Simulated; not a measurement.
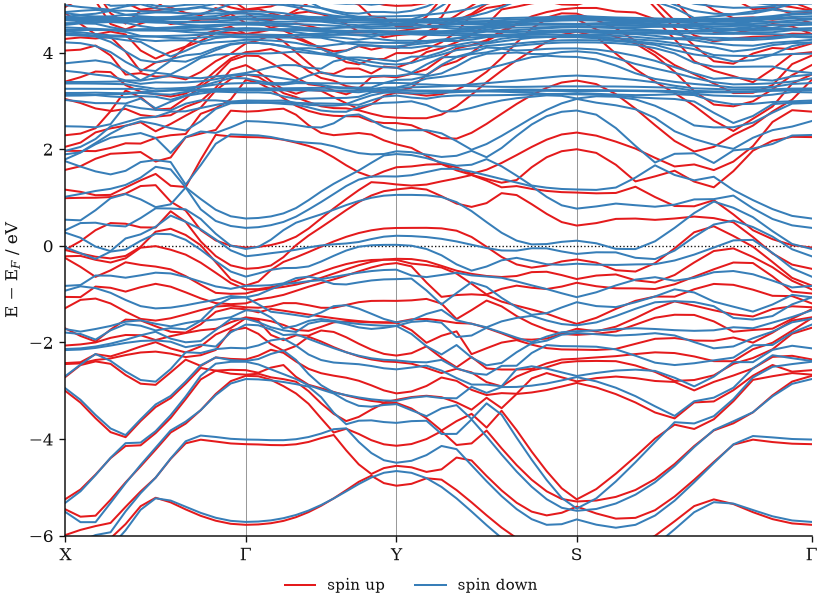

Band structure. Energies are counted from the Fermi level.

Structure: a (100) slab cut from GdB$_{2}$ (P6/mmm), ended by B above and Gd below, 12 atoms in the cell; a = 3.31 Å, b = 3.96 Å, c = 25.51 Å, α = 90.00°, β = 90.00°, γ = 90.00°.

Method: DFT PBE+U, scalar-relativistic, plane waves, PAW, Ueff = 6 eV on Gd f, spin-polarised, 8×7×1 k mesh, 420 eV cutoff.

Question: Metal, semiconductor or insulator?

Answer: A metal: bands cross the Fermi level along this path.

Question: Which levels at S lie nearest to the Fermi level?

Answer: At S the nearest levels lie 0.17 eV below and 0.11 eV above the Fermi level.

Question: On which lines of the path do bands cross the Fermi level?

Answer: Bands cross the Fermi level on every line of the path.

The run may have settled in a state above the lowest, so this need not be the ground state. Spin-orbit coupling is left out, which matters for Gd.

The PBE+U single point behind this (12 atoms in its input) took 2.5 min of wall time on 4 threads of Arm Neoverse V2, with a peak memory of 3.2 GiB. The host was shared, so the time is rough. The program was a development build.
